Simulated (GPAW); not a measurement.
# Property calculation of CH2GaNO

- system: CH2GaNO
- method: RPBE/real-space grid, scalar-relativistic datasets (GPAW 26.7.0)

The geometry comes from this level: GFN2-xTB.

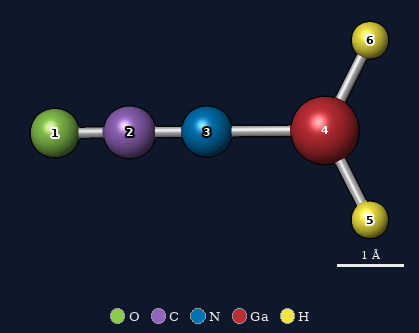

Figure 1. The input geometry (ball-and-stick view, seen on its broad side; atoms are numbered from 1 in the order of the input). Sticks mark near contacts. Bond lengths as drawn: C–N 1.20 Å, C–O 1.15 Å, Ga–H 1.54 to 1.55 Å and Ga–N 1.82 Å.

### Input file (sp.py)
```python
import numpy as np
from ase import Atoms
from ase.units import Debye
from gpaw import GPAW

atoms = Atoms('OCNGaHH',
    positions=[[  0.509780,  -2.835730,   0.341950],
               [  0.311590,  -1.706490,   0.207260],
               [  0.107820,  -0.535810,   0.067570],
               [ -0.226170,   1.240760,  -0.150480],
               [ -0.027540,   1.814300,  -1.571240],
               [ -0.675470,   2.022970,   1.104940]])
atoms.center(vacuum=4.5)

calc = GPAW(mode='fd', h=0.2, xc='RPBE', maxiter=100, txt='-')
atoms.calc = calc

energy = atoms.get_potential_energy()
print(f'Energy = {energy:.5f} eV')
forces = atoms.get_forces()
print('Forces (eV/Ang)')
for symbol, f in zip(atoms.symbols, forces):
    print(f'{symbol:2} {f[0]:9.4f} {f[1]:9.4f} {f[2]:9.4f}')
dipole = atoms.get_dipole_moment() / Debye
print(f'Dipole                  {np.linalg.norm(dipole):.3f} D')
homo, lumo = calc.get_homo_lumo()
print(f'HOMO = {homo:.3f} eV')
print(f'LUMO: {lumo:.3f} eV')
print(f'Gap: {lumo - homo:.3f} eV')
```

Hardware: 1 thread of Arm Neoverse V1, 24 GiB of memory available, shared host.

Launch command:
```bash
python sp.py
```

### Log
```
__  _  _
 | _ |_)|_||  |
 |__||  | ||/\| - 26.7.0

units:  Angstrom and eV
cores:  1
OpenMP: False

Versions:
  Python: 3.12.14
  ASE:    3.29.0
  Numpy:  2.5.5
  Scipy:  1.18.1
  Libxc:  7.0.0

        _gpaw.cpython-312-aarch64-linux-gnu.so

Input parameters:
  mode=FD(),
  h=0.2,
  maxiter=100,
  xc=XC(name='RPBE')

Diagonalizing LCAO Hamiltonian
Converting LCAO to fd mode
          .------------------------.
         /|                        |
        / |                        |
       /  |                        |
      /   |                        |
     /    |                        |
    /     |                        |
   /      |                        |
  /       |       H                |
 *        |                        |
 |        |        Ga              |
 |        |       N                |
 |        |       O H              |
 |        |                        |
 |        .------------------------.
 |       /                        /
 |      /                        /
 |     /                        /
 |    /                        /
 |   /                        /
 |  /                        /
 | /                        /
 |/                        /
 *------------------------*

Atoms  # Å, Bohr magnetons
|   | symbol |        x |        y |        z |    initial magnetic moments |
|---|--------|----------|----------|----------|-----------------------------|
| 0 |      O | 5.685250 | 4.500000 | 6.413190 | ( 0.0000,  0.0000,  0.0000) |
| 1 |      C | 5.487060 | 5.629240 | 6.278500 | ( 0.0000,  0.0000,  0.0000) |
| 2 |      N | 5.283290 | 6.799920 | 6.138810 | ( 0.0000,  0.0000,  0.0000) |
| 3 |     Ga | 4.949300 | 8.576490 | 5.920760 | ( 0.0000,  0.0000,  0.0000) |
| 4 |      H | 5.147930 | 9.150030 | 4.500000 | ( 0.0000,  0.0000,  0.0000) |
| 5 |      H | 4.500000 | 9.358700 | 7.176180 | ( 0.0000,  0.0000,  0.0000) |

Unit cell  # Å
| periodic |         x |         y |         z |   lengths |    angles |
|----------|-----------|-----------|-----------|-----------|-----------|
|       no | 10.185250 |  0.000000 |  0.000000 | 10.185250 | 90.000000 |
|       no |  0.000000 | 13.858700 |  0.000000 | 13.858700 | 90.000000 |
|       no |  0.000000 |  0.000000 | 11.676180 | 11.676180 | 90.000000 |

Number of symmetries: 1
Symmetry operations  # r_c * U_cc + t_c -> r_c
|   | kind |            matrix            |
|---|------|------------------------------|
| 0 |  E   |  1, 0, 0,  0, 1, 0,  0, 0, 1 |

BZ-sampling:
  Number of BZ points: 1
  Number of IBZ points: 1

  Monkhorst-Pack size: [1, 1, 1]
  Monkhorst-Pack shift: [0, 0, 0]

K-points  # in reciprocal-cell coordinates
|   |                                coordinates |     weight |
|---|--------------------------------------------|------------|
| 0 | (  0.00000000,   0.00000000,   0.00000000) | 1.00000000 |

Uniform wave function grid shape: (np.int64(51), np.int64(67), np.int64(59))
Spin-components: 1 (collinear spins)
Bands:           16
Projectors:      26
Spin-degeneracy: 2
Datatype:        float64

  Storage: CPU
  Wave functions: 25_805_184 bytes (25_805_184 per core)

Parallelization:
  kpt:    1
  domain: 1
  band:   1

Density:
  Valence electrons: 20.0
  Components: 1
  Grid points: [52 68 60]
  Charge: 0.0  # |e|

Potential:
  Grid points: [52 68 60]

species:
  O:
    name:    Oxygen
    Z:       8.0
    valence: 6
    core:    2
    charge:  0.0  # [|e|]
    file:    O.RPBE.gz
    compensation charges:
      type: gauss
      rc: 0.21  # [Å]
      lmax: 2
    cutoffs:
      filter: 1.17  # [Å]
      core: 0.83  # [Å]
    projectors
    | kind |    occ | energy [eV] | rcut [Å] |
    |------|--------|-------------|----------|
    |   2s |  2.000 |     -24.041 |    0.688 |
    |   2p |  4.000 |      -8.984 |    0.598 |
    |    s |        |       3.170 |    0.688 |
    |    p |        |      18.228 |    0.598 |
    |    d |        |       0.000 |    0.619 |

    Using partial waves for O as LCAO basis

  C:
    name:    Carbon
    Z:       6.0
    valence: 4
    core:    2
    charge:  0.0  # [|e|]
    file:    C.RPBE.gz
    compensation charges:
      type: gauss
      rc: 0.20  # [Å]
      lmax: 2
    cutoffs:
      filter: 1.14  # [Å]
      core: 1.14  # [Å]
    projectors
    | kind |    occ | energy [eV] | rcut [Å] |
    |------|--------|-------------|----------|
    |   2s |  2.000 |     -13.815 |    0.635 |
    |   2p |  2.000 |      -5.254 |    0.635 |
    |    s |        |      13.396 |    0.635 |
    |    p |        |      21.957 |    0.635 |
    |    d |        |       0.000 |    0.635 |

    Using partial waves for C as LCAO basis

  N:
    name:    Nitrogen
    Z:       7.0
    valence: 5
    core:    2
    charge:  0.0  # [|e|]
    file:    N.RPBE.gz
    compensation charges:
      type: gauss
      rc: 0.18  # [Å]
      lmax: 2
    cutoffs:
      filter: 1.11  # [Å]
      core: 0.96  # [Å]
    projectors
    | kind |    occ | energy [eV] | rcut [Å] |
    |------|--------|-------------|----------|
    |   2s |  2.000 |     -18.658 |    0.603 |
    |   2p |  3.000 |      -7.050 |    0.529 |
    |    s |        |       8.553 |    0.603 |
    |    p |        |      20.161 |    0.529 |
    |    d |        |       0.000 |    0.577 |

    Using partial waves for N as LCAO basis

  Ga:
    name:    Gallium
    Z:       31.0
    valence: 3
    core:    28
    charge:  0.0  # [|e|]
    file:    Ga.RPBE.gz
    compensation charges:
      type: gauss
      rc: 0.37  # [Å]
      lmax: 2
    cutoffs:
      filter: 2.06  # [Å]
      core: 4.17  # [Å]
    projectors
    | kind |    occ | energy [eV] | rcut [Å] |
    |------|--------|-------------|----------|
    |   4s |  2.000 |      -8.878 |    1.164 |
    |   4p |  1.000 |      -2.543 |    1.164 |
    |    s |        |      18.334 |    1.164 |
    |    p |        |      24.668 |    1.164 |
    |    d |        |       0.000 |    1.164 |

    Using partial waves for Ga as LCAO basis

  H:
    name:    Hydrogen
    Z:       1.0
    valence: 1
    core:    0
    charge:  0.0  # [|e|]
    file:    H.RPBE.gz
    compensation charges:
      type: gauss
      rc: 0.15  # [Å]
      lmax: 2
    cutoffs:
      filter: 0.85  # [Å]
      core: 0.53  # [Å]
    projectors
    | kind |    occ | energy [eV] | rcut [Å] |
    |------|--------|-------------|----------|
    |   1s |  1.000 |      -6.572 |    0.476 |
    |    s |        |      20.639 |    0.476 |
    |    p |        |       0.000 |    0.476 |

    Using partial waves for H as LCAO basis

Reference energy: -57471.932003  # eV

eigensolver:
  PPCG
  Converge bands: occupied
  niter=2

density mixing:
  MSR1-Mixer
  Pratt-step length: 0.05
  Maximum mixing coefficient: 0.75
  Old densities: 10
  SVD Regularization: 0.005
  Good broyden scale: 1.0
  Trust region scale: 1.0
  Backstep threshold: 4.0
  History deletion threshold: 6.0
  Fourier metric: weight=20.0, sigma=0.015

occupation numbers:
  # Zero width

FastPoissonSolver using
    Stencil: 6*3+1=19 point O(h^6) finite-difference Laplacian
    FFT axes: []
    FST axes: [np.int64(0), np.int64(2), np.int64(1)]

xc functional:
  name: RPBE with 2 nearest neighbor stencil
interpolation: tri-quintic # 5. degree polynomial

Initialization done in: 1.591 s

convergence criteria:
- Maximum [total energy] change in last 3 cyles: 0.0005 eV / valence electron
- Maximum integral of absolute [dens]ity change: 0.0001 electrons / valence electron
- Maximum integral of absolute [eigenst]ate change: 4e-08 eV^2 / valence electron
maximum number of iterations: 100

SCF iterations
|iter     |     time |      energy | eigst |  dens |
|---------|----------|-------------|-------|-------|
|iter:   1| 00:00:02 |  -35.634571 | +1.19 |       |
|iter:   2| 00:00:03 |  -35.049601 | +0.07 | -0.65 |
|iter:   3| 00:00:04 |  -32.270959 | +0.22 | -0.69 |
|iter:   4| 00:00:05 |  -32.212770 | -0.08 | -1.25 |
|iter:   5| 00:00:06 |  -32.180904 | -0.91 | -1.59 |
|iter:   6| 00:00:07 |  -32.182640 | -1.71 | -1.83 |
|iter:   7| 00:00:09 |  -32.183536c| -2.72 | -2.23 |
|iter:   8| 00:00:10 |  -32.183651c| -3.44 | -2.73 |
|iter:   9| 00:00:11 |  -32.183654c| -4.27 | -3.32 |
|iter:  10| 00:00:12 |  -32.183655c| -5.17 | -3.98 |
|iter:  11| 00:00:13 |  -32.183655c| -5.89 | -4.38c|
|iter:  12| 00:00:14 |  -32.183655c| -6.64 | -4.93c|
|iter:  13| 00:00:15 |  -32.183655c| -7.38 | -5.41c|
|iter:  14| 00:00:16 |  -32.183655c| -7.75c| -5.92c|

Converged in 14 steps
SCF loop duration: 15.011 s (1.072 s/step)
Energy contributions relative to reference atoms: (reference = -57471.932003)

Energy contributions:
  Kinetic:          57.244345
  Coulomb:         -58.362243
  Zero:              1.347761
  External:          0.000000
  Xc:              -32.413517
  Entropy:           0.000000
  Spinorbit:         0.000000
  ----------------------------
  Free energy:     -32.183655
  Extrapolated:    -32.183655

dipole moment: (-0.103787, 0.557327, -0.067954)  # |e|*Ang

Fermi level: -4.661
Eigenvalues  # (at kpt = [0.000, 0.000, 0.000])
| band index |      eig [eV] | occ [0-2] |
|------------|---------------|-----------|
|          0 |       -27.664 |     2.000 |
|        ... |               |           |
|          2 |       -13.816 |     2.000 |
|          3 |       -11.973 |     2.000 |
|          4 |       -11.117 |     2.000 |
|          5 |       -11.081 |     2.000 |
|          6 |        -9.856 |     2.000 |
|          7 |        -8.238 |     2.000 |
|          8 |        -7.246 |     2.000 |
|          9 |        -6.756 |     2.000 |
|         10 |        -2.566 |     0.000 |
|         11 |        -0.700 |     0.000 |
|         12 |        -0.360 |     0.000 |
|         13 |         0.592 |     0.000 |
|         14 |         0.766 |     0.000 |
|         15 |         0.907 |     0.000 |

Gap: 4.190 eV
Transition (v -> c):
  (s=0, k=0, n=9, [0.00, 0.00, 0.00]) -> (s=0, k=0, n=10, [0.00, 0.00, 0.00])
No difference between direct/indirect transitions
vacuum-level: 0.000  # V
Energy = -32.18366 eV

Forces  # eV/Ang
|        x |        y |        z |
|----------|----------|----------|
|  0.55930 | -3.35852 |  0.40184 |  # O    0
| -0.36140 |  2.10514 | -0.24835 |  # C    1
|  0.10747 | -0.48629 |  0.07388 |  # N    2
| -0.20986 |  1.07925 | -0.11225 |  # Ga   3
|  0.11566 |  0.15710 | -0.64680 |  # H    4
| -0.18839 |  0.24687 |  0.58804 |  # H    5

Force computation time: 0.063  # s
Forces (eV/Ang)
O     0.5593   -3.3585    0.4018
C    -0.3614    2.1051   -0.2484
N     0.1075   -0.4863    0.0739
Ga   -0.2099    1.0793   -0.1122
H     0.1157    0.1571   -0.6468
H    -0.1884    0.2469    0.5880
Dipole                  2.742 D
HOMO = -6.756 eV
LUMO: -2.566 eV
Gap: 4.190 eV
```

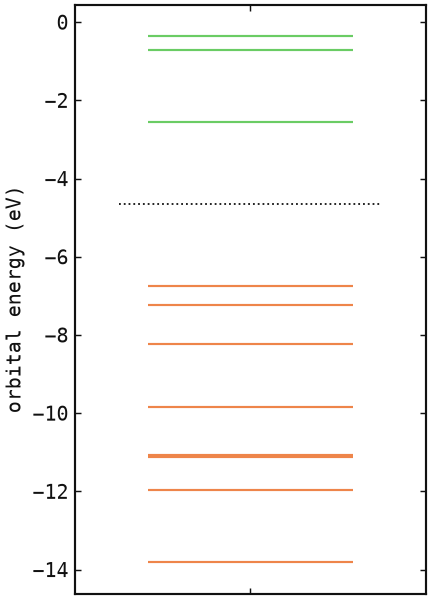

Figure 2. Orbital energies near the frontier; the dotted line parts filled from empty levels, and levels within 0.02 eV of each other stand side by side. Highest filled −6.76 eV, lowest empty −2.57 eV, 4.19 eV apart.

### Key numbers

- outcome: converged
- energy relative to the program's reference atoms: −32.1837 eV
- largest force: 3.428 eV/Å
- HOMO: −6.76 eV
- LUMO: −2.57 eV
- dipole moment: 2.74 D
- wall time: 17 s
- peak memory: 0.57 GiB
